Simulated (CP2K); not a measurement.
# PM3 run of C2H5BClSi− (SMILES BC(=C)[SiH-]Cl)

Aim: the vertical electron affinity of C2H5BClSi− at PM3, from 2 runs. 

The results are computed with CP2K 2026.2.

3 further runs of the same task are left out: 1 that didn't finish, 2 set aside as unsound or not needed.

## Step 1: The system as given

C2H5BClSi−: 10 atoms, total charge -1, spin state singlet. SMILES: `BC(=C)[SiH-]Cl`. The shape is that of a GFN2-xTB optimisation. This is one conformer, not always the lowest.

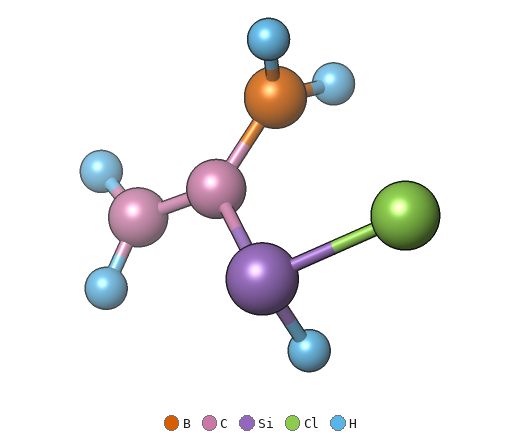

Viewed from a chosen angle; boron orange, carbon pink, silicon purple, chlorine green, hydrogen blue.

## Step 2: Energy and forces at PM3

gas.inp

```
&GLOBAL
  PROJECT_NAME gas
  RUN_TYPE ENERGY_FORCE
  PRINT_LEVEL MEDIUM
&END GLOBAL

&FORCE_EVAL
  METHOD QS
  &DFT
    CHARGE -1
    MULTIPLICITY 1
    # Quickstep
    &QS
      METHOD PM3
      EPS_DEFAULT 1.0E-10
      &SE
        &COULOMB
          CUTOFF [angstrom] 50
          RC_RANGE [angstrom] 0
        &END COULOMB
        &EXCHANGE
          CUTOFF [angstrom] 50
          RC_RANGE [angstrom] 0
        &END EXCHANGE
      &END SE
    &END QS
    # isolated system
    &POISSON
      PERIODIC NONE
      POISSON_SOLVER ANALYTIC
    &END POISSON
    # SCF settings
    &SCF
      SCF_GUESS ATOMIC
      EPS_SCF 1.0E-07
      MAX_SCF 80
      &DIAGONALIZATION
        ALGORITHM STANDARD
      &END DIAGONALIZATION
      &MIXING
        METHOD DIRECT_P_MIXING
        ALPHA 0.4
      &END MIXING
    &END SCF
    # extra output
    &PRINT
      &MOMENTS
        PERIODIC F
        REFERENCE COM
        MAX_MOMENT 1
      &END MOMENTS
      &MO ON
        ENERGIES T
        OCCUPATION_NUMBERS T
        NDIGITS 6
        &EACH
          QS_SCF 0
        &END EACH
        ADD_LAST NUMERIC
      &END MO
      &HIRSHFELD OFF
      &END HIRSHFELD
    &END PRINT
  &END DFT
  # structure
  &SUBSYS
    &CELL
      ABC [angstrom] 12 12.2 11.4
      PERIODIC NONE
    &END CELL
    &COORD
      B     -1.397780     0.081950    -0.186920
      C     -0.002400    -0.179510     0.324990
      C      0.506990    -1.109030     1.127020
      Si     1.250660     1.159110    -0.269870
      Cl     0.093760     2.310270    -1.830540
      H     -2.053400     0.957010     0.261170
      H     -1.839570    -0.538590    -1.092320
      H     -0.101350    -1.876580     1.598300
      H      1.564930    -1.158010     1.364870
      H      1.978170     0.353370    -1.296700
    &END COORD
    &TOPOLOGY
      &CENTER_COORDINATES
      &END CENTER_COORDINATES
    &END TOPOLOGY
  &END SUBSYS
  &PRINT
    &FORCES ON
    &END FORCES
  &END PRINT
&END FORCE_EVAL
```

Run with:

```
$ OMP_NUM_THREADS=1 cp2k.psmp -i gas.inp -o gas.out
```

The log of the run:

```text
CP2K| version string:                                       CP2K version 2026.2
[...]
 GLOBAL| Method name                                                        CP2K
[...]
 GLOBAL| Run type                                                   ENERGY_FORCE
[...]
                             - Atoms:                                         10
[...]
                             - Spherical basis functions:                     25
[...]
 Number of electrons:                                                         28
[...]
     1 P_Mix/Diag. 0.40E+00    0.0     0.76582702       -22.4039043500 -2.24E+01
[...]
    23 DIIS/Diag.  0.44E-07    0.0     0.00000007       -28.0267241767 -2.13E-14
  *** SCF run converged in    23 steps ***
  Core-core repulsion energy [eV]:                           1496.14197206103131
  Core Hamiltonian energy [eV]:                             -1152.62455419562934
  Two-electron integral energy [eV]:                        -2212.32673536084030
  Electronic energy [eV]:                                   -2258.78792187604950
  Total energy [eV]:                                         -762.64594981501818
  Atomic reference energy [eV]:                               760.87906692050342
  Heat of formation [kcal/mol]:                               -40.74529073056183
[...]
 SE_DIPOLE| Moment [Debye]          2.46629286       3.05715683      -0.03979525
 SE_DIPOLE| Derivative [a.u.]       0.00000000       0.00000000       0.00000000
 ENERGY| Total FORCE_EVAL ( QS ) energy [hartree]            -28.026724176737083
 FORCES| Atomic forces [hartree/bohr]
 FORCES|   Atom     x               y               z               |f|
 FORCES|      1  1.15236222E-02  3.21554981E-03 -1.82584173E-03   1.21023686E-02
 FORCES|      2  1.88916324E-02  3.81062088E-03  5.45071841E-04   1.92798265E-02
 FORCES|      3 -1.43492982E-02  8.36418793E-03 -8.99625477E-03   1.88890073E-02
 FORCES|      4 -1.57507687E-02 -2.38627091E-04  1.51575209E-03   1.58253329E-02
 FORCES|      5  1.71513313E-03 -4.76611973E-03  7.45485703E-03   9.01290587E-03
 FORCES|      6 -5.34967582E-03 -7.19739909E-04  3.85065091E-03   6.63057836E-03
 FORCES|      7 -3.76654100E-03 -3.32533886E-03 -4.41851518E-04   5.04380238E-03
 FORCES|      8  1.01530703E-03 -5.01981620E-04  6.76595810E-04   1.31932399E-03
 FORCES|      9  8.25166659E-04  3.30399985E-05  8.11803866E-04   1.15802296E-03
 FORCES|     10  5.24542228E-03 -5.87159142E-03 -3.59078352E-03   8.65354072E-03
 FORCES| Sum     6.38378239E-16 -4.16333634E-16  1.11022302E-16
 FORCES| Total atomic force                                       7.70185966E-16
[...]
```

Run time: 0.93 s. Hardware: 1 thread of Intel Xeon 6975P-C (Granite Rapids), shared host; peak memory 0.18 GiB.

## Step 3: Doublet [C2H5BClSi]2−

molecule.inp

```
&GLOBAL
 PROJECT molecule
 RUN_TYPE ENERGY_FORCE
 PRINT_LEVEL MEDIUM
&END GLOBAL

&FORCE_EVAL
 METHOD Quickstep
 &DFT
  CHARGE -2
  MULTIPLICITY 2
  LSD T
  &QS
   METHOD PM3
   EPS_DEFAULT 1.0E-10
   &SE
    &COULOMB
     CUTOFF [angstrom] 50
     RC_RANGE [angstrom] 0
    &END COULOMB
    &EXCHANGE
     CUTOFF [angstrom] 50
     RC_RANGE [angstrom] 0
    &END EXCHANGE
   &END SE
  &END QS
  &POISSON
   PERIODIC NONE
   POISSON_SOLVER ANALYTIC
  &END POISSON
  &SCF
   SCF_GUESS ATOMIC
   EPS_SCF 1.0E-07
   MAX_SCF 40
   &OT ON
    MINIMIZER DIIS
    PRECONDITIONER FULL_ALL
   &END OT
   &OUTER_SCF
    EPS_SCF 1.0E-07
    MAX_SCF 8
   &END OUTER_SCF
  &END SCF
  &PRINT
   &MOMENTS
    PERIODIC F
    REFERENCE COM
    MAX_MOMENT 1
   &END MOMENTS
   &MO_CUBES
    NLUMO 5
    NHOMO -1
    WRITE_CUBE F
   &END MO_CUBES
   &HIRSHFELD OFF
   &END HIRSHFELD
  &END PRINT
 &END DFT
 &SUBSYS
  &CELL
   ABC [angstrom] 12 12.2 11.4
   PERIODIC NONE
  &END CELL
  &COORD
   B     -1.397780     0.081950    -0.186920
   C     -0.002400    -0.179510     0.324990
   C      0.506990    -1.109030     1.127020
   Si     1.250660     1.159110    -0.269870
   Cl     0.093760     2.310270    -1.830540
   H     -2.053400     0.957010     0.261170
   H     -1.839570    -0.538590    -1.092320
   H     -0.101350    -1.876580     1.598300
   H      1.564930    -1.158010     1.364870
   H      1.978170     0.353370    -1.296700
  &END COORD
  &TOPOLOGY
   &CENTER_COORDINATES
   &END CENTER_COORDINATES
  &END TOPOLOGY
 &END SUBSYS
 &PRINT
  &FORCES ON
  &END FORCES
 &END PRINT
&END FORCE_EVAL
```

Run with:

```
$ OMP_NUM_THREADS=1 cp2k.psmp -i molecule.inp -o molecule.out
```

The log of the run:

```text
CP2K| version string:                                       CP2K version 2026.2
[...]
 GLOBAL| Method name                                                        CP2K
[...]
 GLOBAL| Run type                                                   ENERGY_FORCE
[...]
                             - Atoms:                                         10
[...]
                             - Spherical basis functions:                     25
[...]
 Number of electrons:                                                         15
[...]
     1 OT DIIS     0.15E+00    0.0     0.13662665       -23.6054951012 -2.36E+01
[...]
    40 OT DIIS     0.15E+00    0.0     0.00000004       -27.8788801945 -1.49E-11
  *** SCF run converged in    40 steps ***
  Core-core repulsion energy [eV]:                           1496.14197206103131
  Core Hamiltonian energy [eV]:                             -1173.41053919256979
  Two-electron integral energy [eV]:                        -2162.70868666537672
  Electronic energy [eV]:                                   -2254.76488252525814
  Total energy [eV]:                                         -758.62291046422695
  Atomic reference energy [eV]:                               760.87906692050342
  Heat of formation [kcal/mol]:                                52.02820799839737
[...]
 SE_DIPOLE| Moment [Debye]         -2.12595393      -0.67521547       2.27052161
 SE_DIPOLE| Derivative [a.u.]       0.00000000       0.00000000       0.00000000
 *** WARNING in qs_scf_post_se.F:140 :: Printing of MO cube files not ***
 *** implemented for Semi-Empirical method.                           ***
 ENERGY| Total FORCE_EVAL ( QS ) energy [hartree]            -27.878880194527987
 FORCES| Atomic forces [hartree/bohr]
 FORCES|   Atom     x               y               z               |f|
 FORCES|      1  2.14763923E-02 -2.57333142E-03  4.51889005E-03   2.20970095E-02
 FORCES|      2  2.88190104E-04  1.31780010E-02 -4.30473263E-03   1.38662716E-02
 FORCES|      3 -5.51285355E-03 -9.03697883E-04 -3.07418963E-03   6.37643051E-03
 FORCES|      4 -1.35297748E-02 -4.49927016E-04  4.18144983E-03   1.41683367E-02
 FORCES|      5  2.30552791E-03  1.13752488E-03  1.99856770E-03   3.25633147E-03
 FORCES|      6 -6.64488160E-03  2.77001392E-03  2.65892186E-03   7.67445725E-03
 FORCES|      7 -6.34528747E-03 -5.60883624E-03 -2.31174524E-03   8.77871762E-03
 FORCES|      8  1.36596978E-03 -4.94038573E-04 -3.51277094E-04   1.49443740E-03
 FORCES|      9  3.65599473E-04 -8.85333277E-04  1.75731096E-03   2.00140445E-03
 FORCES|     10  6.23111788E-03 -6.17037543E-03 -5.07319581E-03   1.01310255E-02
 FORCES| Sum    -2.08166817E-16 -1.05471187E-15  5.96744876E-16
 FORCES| Total atomic force                                       1.22957513E-15
[...]
```

Run time: 1.7 s. Hardware: 1 thread of Intel Xeon 6975P-C (Granite Rapids), shared host; peak memory 0.19 GiB.

## Step 4: Summary of results

Level: PM3.

```
                                                        quantity           value
                                singlet C2H5BClSi−: total energy    -28.02672 Eh
                                 singlet C2H5BClSi−: HOMO energy        -3.10 eV
   singlet C2H5BClSi−: heat of formation at this unrelaxed shape  -40.7 kcal/mol
                    singlet C2H5BClSi−: largest force on an atom      0.991 eV/Å
                             doublet [C2H5BClSi]2−: total energy    -27.87888 Eh
doublet [C2H5BClSi]2−: heat of formation at this unrelaxed shape   52.0 kcal/mol
                 doublet [C2H5BClSi]2−: largest force on an atom      1.136 eV/Å
             vertical electron affinity (to the doublet dianion)       -4.023 eV
```

In words: The dianion lies 4.02 eV (93 kcal/mol) above the anion: the electron isn't bound at this level. The largest force (singlet C2H5BClSi−) is 0.99 eV/Å: the shape isn't a stationary point for this species at this level.
